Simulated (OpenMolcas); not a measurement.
# SiH (SMILES [SiH]): a chain of runs

Wanted: the energy (UHF/6-311G), then a single-point energy (CASSCF(3,3)/6-311G), then a single-point energy (CASPT2(3,3)/6-311G), then a single-point energy (SC-NEVPT2(3,3)/6-311G), then a single-point energy (MRCI(3,3)/6-311G) of SiH. 

The calculation is run with OpenMolcas 26.06.

### 1 The molecule

The species is SiH (2 atoms), meant as a doublet with charge 0. SMILES: `[SiH]`. The Si1–H2 distance was set to 2.275 Å, away from the relaxed value.

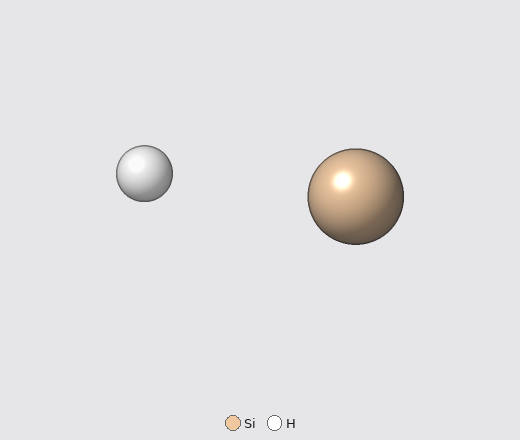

The structure, seen from a chosen angle (silicon light orange, hydrogen white).

### 2 The energy at UHF/6-311G (run 1)

The input, step1.input:

```
&gateway
  baslib=$CurrDir
  coord
  2
  angstrom
  Si       0.000000       0.000000      -0.758240
  H        0.000000       0.000000       1.516560
  basis=6-311G
  group=NoSym

&seward

&scf
  uhf
  spin=2
  scramble=0.25
  prorbitals=1 1
```

The basis set 6-311G is read from a file made from the Basis Set Exchange's data (not shown).

On the command line:

```
$ export MOLCAS_MEM=1860
$ pymolcas step1.input > step1.log
```

Output:

```text
--- Start Module: gateway ---
[...]
--- Stop Module: gateway /rc=_RC_ALL_IS_WELL_ ---
--- Start Module: seward ---
[...]
      Basis functions           24
--- Stop Module: seward /rc=_RC_ALL_IS_WELL_ ---
--- Start Module: scf ---
[...]
       Convergence after  20 Iterations
[...]
::    Total SCF energy                               -289.3652096974
[...]
      Total spin, S                                     0.7172924380
[...]
      Total electronic charge=   15.000000
      Total            charge=   -0.000000
[...]
      Dipole Moment (debye):
      Origin of the operator (angstrom)=    0.0000    0.0000   -0.6791
                   X= -6.2890E-06               Y= -4.7548E-05               Z= -1.0211E+00           Total=  1.0211E+00
      Quadrupole Moment (debye*angstrom):
[...]
--- Stop Module: scf /rc=_RC_ALL_IS_WELL_ ---
[...]
```

Wall time 1.9 s (1 thread of Arm Neoverse V1, shared host); peak memory 0.37 GiB.

### 3 The energy at CASSCF(3,3)/6-311G (run 2)

The input, step2.input:

```
&gateway
 baslib=$CurrDir
 coord
 2
 angstrom
 Si       0.000000       0.000000      -0.758240
 H        0.000000       0.000000       1.516560
 basis=6-311G
 group=NoSym

&seward

&rasscf
 fileorb=$CurrDir/step1.UnaOrb
 spin=2
 nactel=3 0 0
 inactive=6
 ras2=3
 orblisting=Nothing
 orbappear=Compact
```

The basis set 6-311G is read from a file made from the Basis Set Exchange's data (not shown).

On the command line:

```
$ export MOLCAS_MEM=1860
$ pymolcas step2.input > step2.log
```

Output:

```text
--- Start Module: gateway ---
[...]
--- Stop Module: gateway /rc=_RC_ALL_IS_WELL_ ---
--- Start Module: seward ---
[...]
      Basis functions           24
--- Stop Module: seward /rc=_RC_ALL_IS_WELL_ ---
--- Start Module: rasscf ---
[...]
      Number of active orbitals                  3
[...]
      Spin quantum number                      0.5
[...]
      Active orbitals                            3
[...]
      Number of CSFs                             8
[...]
      Number of root(s) required                 1
[...]
      Convergence after 10 iterations
[...]
      printout of CI-coefficients larger than  0.05 for root  1
      energy=    -289.391114
      conf/sym  111     Coeff  Weight
             1  2u0  -0.95663 0.91513
             4  udu  -0.08712 0.00759
             6  uud  -0.05030 0.00253
             8  0u2  -0.27340 0.07475
      Natural orbitals and occupation numbers for root  1
      sym 1:   1.840383   1.000000   0.159617
      ************************************************************************************************************************
      *                                                    Final results                                                     *
[...]
::    RASSCF root number  1 Total energy:   -289.39111378
[...]
      Total electronic charge=   15.000000
      Total            charge=   -0.000000
[...]
      Dipole Moment (debye):
      Origin of the operator (angstrom)=    0.0000    0.0000   -0.6791
                   X= -1.2596E-05               Y=  2.9347E-06               Z= -1.1990E+00           Total=  1.1990E+00
      Quadrupole Moment (debye*angstrom):
[...]
--- Stop Module: rasscf /rc=_RC_ALL_IS_WELL_ ---
[...]
```

It took 1.8 s on 1 thread of Arm Neoverse V1, shared host; peak memory 0.37 GiB.

### 4 The energy at CASPT2(3,3)/6-311G (run 3)

The input, step3.input:

```
&GATEWAY
  BasLib=$CurrDir
  Coord
  2
  angstrom
  Si       0.000000       0.000000      -0.758240
  H        0.000000       0.000000       1.516560
  Basis=6-311G
  Group=NoSym

&SEWARD

&RASSCF
  FileOrb=$CurrDir/step2.RasOrb
  Spin=2
  Nactel=3 0 0
  Inactive=6
  Ras2=3
  OrbListing=Nothing
  OrbAppear=Compact

&CASPT2
  Imaginary=0.1
  Frozen=5
```

The basis set 6-311G is read from a file made from the Basis Set Exchange's data (not shown).

On the command line:

```
$ export MOLCAS_MEM=1860
$ pymolcas step3.input > step3.log
```

Output:

```text
--- Start Module: gateway ---
[...]
--- Stop Module: gateway /rc=_RC_ALL_IS_WELL_ ---
[...]
      Basis functions           24
[...]
--- Start Module: rasscf ---
[...]
      Number of active orbitals                  3
[...]
      Spin quantum number                      0.5
[...]
      Active orbitals                            3
[...]
      Number of CSFs                             8
[...]
      Number of root(s) required                 1
[...]
      Convergence after  4 iterations
[...]
      printout of CI-coefficients larger than  0.05 for root  1
      energy=    -289.391114
      conf/sym  111     Coeff  Weight
             1  2u0  -0.95663 0.91513
             4  udu  -0.08712 0.00759
             6  uud  -0.05030 0.00253
             8  0u2  -0.27340 0.07475
      Natural orbitals and occupation numbers for root  1
      sym 1:   1.840384   1.000000   0.159616
      ************************************************************************************************************************
      *                                                    Final results                                                     *
[...]
::    RASSCF root number  1 Total energy:   -289.39111378
[...]
      Total electronic charge=   15.000000
      Total            charge=   -0.000000
[...]
      Dipole Moment (debye):
      Origin of the operator (angstrom)=    0.0000    0.0000   -0.6791
                   X= -1.1740E-05               Y=  2.1452E-06               Z= -1.1990E+00           Total=  1.1990E+00
      Quadrupole Moment (debye*angstrom):
[...]
--- Stop Module: rasscf /rc=_RC_ALL_IS_WELL_ ---
--- Start Module: caspt2 ---
[...]
 ###    WARNING: User changed nr of frozen orbitals.                         ###
 ###############################################################################
[...]
      E2 (Variational):          -0.0199479728
      Total energy:            -289.4110617523
[...]
      Reference weight:           0.98684
[...]
::    CASPT2 Root  1     Total energy:   -289.41106175
[...]
--- Stop Module: caspt2 /rc=_RC_ALL_IS_WELL_ ---
[...]
```

It took 1.8 s on 1 thread of Arm Neoverse V1, shared host; peak memory 0.37 GiB.

### 5 The energy at SC-NEVPT2(3,3)/6-311G (run 4)

The input, step4.input:

```
>>> EXPORT MOLCAS_PRINT=2

&gateway
  baslib = $CurrDir
  coord
  2
  angstrom
  Si       0.000000       0.000000      -0.758240
  H        0.000000       0.000000       1.516560
  basis = 6-311G
  group = NoSym

&seward

&rasscf
  fileorb = $CurrDir/step2.RasOrb
  spin = 2
  nactel = 3 0 0
  inactive = 6
  ras2 = 3
  orblisting = Nothing
  orbappear = Compact

&caspt2
  sc-nevpt2
  frozen = 5
```

The basis set 6-311G is read from a file made from the Basis Set Exchange's data (not shown).

On the command line:

```
$ export MOLCAS_MEM=1860
$ pymolcas step4.input > step4.log
```

Output:

```text
--- Start Module: gateway ---
[...]
--- Stop Module: gateway /rc=_RC_ALL_IS_WELL_ ---
[...]
      Basis functions           24
[...]
--- Start Module: rasscf ---
[...]
      Number of active orbitals                  3
[...]
      Spin quantum number                      0.5
[...]
      Active orbitals                            3
[...]
      Number of CSFs                             8
[...]
      Number of root(s) required                 1
[...]
      Convergence after  4 iterations
[...]
      printout of CI-coefficients larger than  0.05 for root  1
      energy=    -289.391114
      conf/sym  111     Coeff  Weight
             1  2u0  -0.95663 0.91513
             4  udu  -0.08712 0.00759
             6  uud  -0.05030 0.00253
             8  0u2  -0.27340 0.07475
      Natural orbitals and occupation numbers for root  1
      sym 1:   1.840384   1.000000   0.159616
      ************************************************************************************************************************
      *                                                    Final results                                                     *
[...]
::    RASSCF root number  1 Total energy:   -289.39111378
[...]
      Total electronic charge=   15.000000
      Total            charge=   -0.000000
[...]
      Dipole Moment (debye):
      Origin of the operator (angstrom)=    0.0000    0.0000   -0.6791
                   X= -1.1740E-05               Y=  2.1452E-06               Z= -1.1990E+00           Total=  1.1990E+00
      Quadrupole Moment (debye*angstrom):
[...]
--- Stop Module: rasscf /rc=_RC_ALL_IS_WELL_ ---
--- Start Module: caspt2 ---
[...]
 ###    WARNING: User changed nr of frozen orbitals.                         ###
 ###############################################################################
[...]
      E2 (Variational):          -0.0191795001
[...]
      E2 (Variational):          -0.0191470135
      Total energy:            -289.4102607930
[...]
      Reference weight:           0.98789
[...]
::    SC-NEVPT2 Root  1     Total energy:   -289.41026079
[...]
--- Stop Module: caspt2 /rc=_RC_ALL_IS_WELL_ ---
[...]
```

Wall time 1.8 s (1 thread of Arm Neoverse V1, shared host); peak memory 0.37 GiB.

### 6 A single-point energy at MRCI(3,3)/6-311G (run 5)

The input, step5.inp:

```
&GATEWAY
 BasLib
 $CurrDir
 Coord
 2
 angstrom
 Si       0.000000       0.000000      -0.758240
 H        0.000000       0.000000       1.516560
 Basis
 6-311G
 Group
 NoSym

&SEWARD

&RASSCF
 FileOrb
 $CurrDir/step2.RasOrb
 Spin
 2
 Nactel
 3 0 0
 Inactive
 6
 Ras2
 3
 OrbListing
 Nothing
 OrbAppear
 Compact

&MOTRA
 LumOrb
 Frozen
 5

&GUGA
 Electrons
 5
 Spin
 2
 Inactive
 1
 Active
 3
 CIAll
 1

&MRCI
 SDCI
```

The basis set 6-311G is read from a file made from the Basis Set Exchange's data (not shown).

On the command line:

```
$ export MOLCAS_MEM=1860
$ pymolcas step5.inp > step5.log
```

Output:

```text
--- Start Module: gateway ---
[...]
--- Stop Module: gateway /rc=_RC_ALL_IS_WELL_ ---
[...]
      Basis functions           24
[...]
      Number of active orbitals                  3
[...]
      Spin quantum number                      0.5
[...]
      Active orbitals                            3
[...]
      Number of CSFs                             8
[...]
      Number of root(s) required                 1
[...]
      Convergence after  4 iterations
[...]
      printout of CI-coefficients larger than  0.05 for root  1
      energy=    -289.391114
      conf/sym  111     Coeff  Weight
             1  2u0  -0.95663 0.91513
             4  udu  -0.08712 0.00759
             6  uud  -0.05030 0.00253
             8  0u2  -0.27340 0.07475
      Natural orbitals and occupation numbers for root  1
      sym 1:   1.840384   1.000000   0.159616
      ************************************************************************************************************************
      *                                                    Final results                                                     *
[...]
::    RASSCF root number  1 Total energy:   -289.39111378
[...]
      Dipole Moment (debye):
      Origin of the operator (angstrom)=    0.0000    0.0000   -0.6791
                   X= -1.1740E-05               Y=  2.1452E-06               Z= -1.1990E+00           Total=  1.1990E+00
      Quadrupole Moment (debye*angstrom):
[...]
      *** WARNING: Default frozen orbitals is overwritten by user input.
      *** Default values:   2
[...]
--- Start Module: guga ---
[...]
--- Stop Module: guga /rc=_RC_ALL_IS_WELL_ ---
--- Start Module: mrci ---
[...]
       (But an ACPF correction will be computed)
       USE THE DEFAULT ACPF G-VALUE GFAC=  0.40000000000000002
[...]
                      CI ENERGY:  -289.42075103
[...]
                ACPF CORRECTION:    -0.00058983
[...]
      Total electronic charge=   15.000000
      Total            charge=    0.000000
[...]
     ACPF CORRECTION:     -0.00058983
[...]
  CI State   1     Total energy:   -289.42075103     QDav:     -0.00099627     QACPF:     -0.00058983
[...]
--- Stop Module: mrci /rc=_RC_ALL_IS_WELL_ ---
[...]
```

Wall time 1.9 s (1 thread of Arm Neoverse V1, shared host); peak memory 0.37 GiB.

### 7 What came out

| quantity | value |
| --- | --- |
| run 1, UHF/6-311G: total energy | -289.36521 Eh |
| run 1, UHF/6-311G: dipole moment | 1.02 D |
| run 1, UHF/6-311G: HOMO energy (highest over α and β) | -8.35 eV |
| run 1, UHF/6-311G: LUMO energy (lowest over α and β) | -0.52 eV |
| run 1, UHF/6-311G: ⟨S²⟩ | 1.232 |
| run 2, CASSCF(3,3)/6-311G: total energy | -289.39111 Eh |
| run 2, CASSCF(3,3)/6-311G: dipole moment (CASSCF density) | 1.20 D |
| run 3, CASPT2(3,3)/6-311G: total energy | -289.41106 Eh |
| run 3, CASPT2(3,3)/6-311G: dipole moment (CASSCF density) | 1.20 D |
| run 4, SC-NEVPT2(3,3)/6-311G: total energy | -289.41026 Eh |
| run 4, SC-NEVPT2(3,3)/6-311G: dipole moment (CASSCF density) | 1.20 D |
| run 5, MRCI(3,3)/6-311G: total energy | -289.42075 Eh |
| run 5, MRCI(3,3)/6-311G: dipole moment (CASSCF density) | 1.20 D |

What this shows: ⟨S²⟩ (run 1, UHF/6-311G) is 1.23 where a pure doublet has 0.75: the reference is spin-contaminated.
